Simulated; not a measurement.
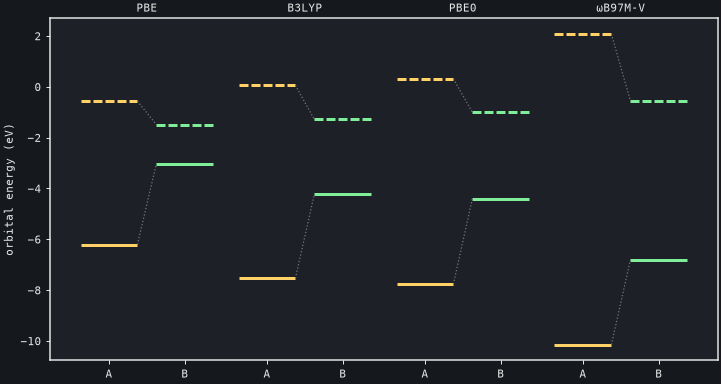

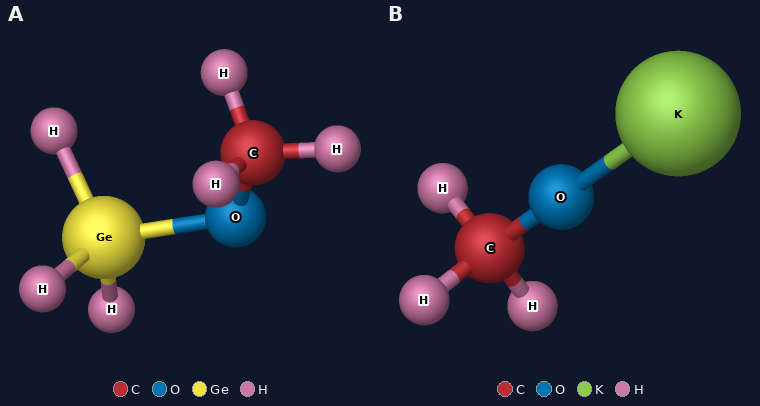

One change: A, CH₆GeO (SMILES C[O][GeH3]), becomes B, CH₃KO (SMILES C[O][K]). GeH₃ on O is replaced by K. HOMO (solid) and LUMO (dashed) computed in def2-TZVPP at PBE0-D4/def2-TZVP geometries, both minima by their frequencies, gas phase. Empty levels above zero depend strongly on the basis.

Question: What does the change do to HOMO and LUMO?

Answer: PBE: the HOMO rises by 3.18 eV, the LUMO falls by 0.92 eV, and the separation goes from 5.64 to 1.55 eV. B3LYP: the HOMO rises by 3.31 eV, the LUMO falls by 1.34 eV, and the separation goes from 7.59 to 2.94 eV. PBE0: the HOMO rises by 3.36 eV, the LUMO falls by 1.31 eV, and the separation goes from 8.08 to 3.41 eV. ωB97M-V: the HOMO rises by 3.33 eV, the LUMO falls by 2.62 eV, and the separation goes from 12.23 to 6.28 eV.

Question: Do the functionals agree on the effect?

Answer: They agree on the direction for both levels; the HOMO shift lies between 3.18 and 3.36 eV and the LUMO shift between −2.62 and −0.92 eV, while the separations themselves differ by up to 6.6 eV between functionals.
